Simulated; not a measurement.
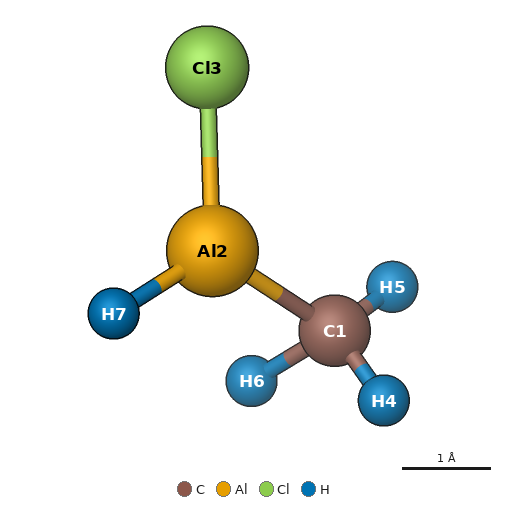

(Drawn from a calculation with the program.)

The view is orthographic, and the bar gives the scale. Geometry: moved along internal coordinates away from the minimum.

Give an XYZ file in the frame of the picture: x to the right, y up, z towards the viewer, origin at the mean of the atomic positions.

```xyz
7
CH4AlCl
C    0.73  -0.47  -0.40
Al  -0.67   0.45   0.57
Cl  -0.73   2.56   0.55
H    1.30  -1.27   0.08
H    1.40   0.04  -1.11
H   -0.22  -1.04  -1.08
H   -1.80  -0.27   1.40
```

Run time: the PBE-D4/def2-TZVPP run behind this (7 atoms in its input) took 1.2 s (wall time) on 2 threads (processor not recorded). The program was a development build.
